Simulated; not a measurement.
```xyz
4
charge 1, multiplicity 1
Si   -0.1527    0.0278   -0.0685
Br    1.7361   -0.3163    0.7789
H    -1.2735   -0.8445    0.3173
H    -0.3099    1.1329   -1.0277
```

Describe the molecule in this file.

Formula BrH2Si(+). This geometry has C2v symmetry. All atoms lie on one plane. Coordination: 1 Si trigonal planar.

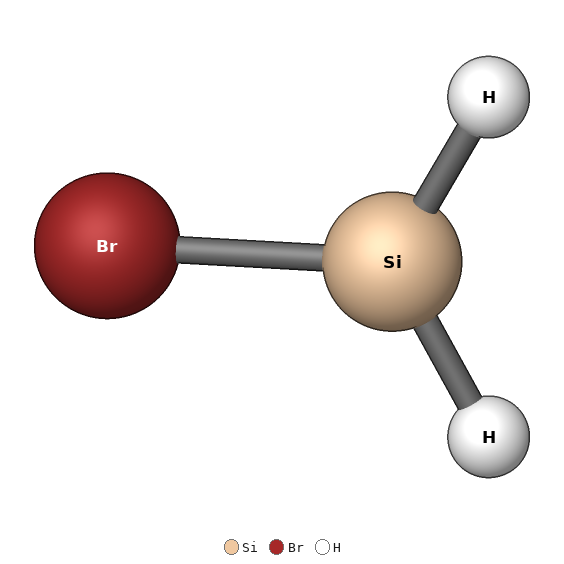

Source: calculation with the program.

The r2SCAN-D4/def2-TZVPP run behind this (4 atoms in its input) took 1.2 s of wall time on 2 threads of Intel Xeon Platinum 8488C. The host was shared with other jobs. The program was a development build.
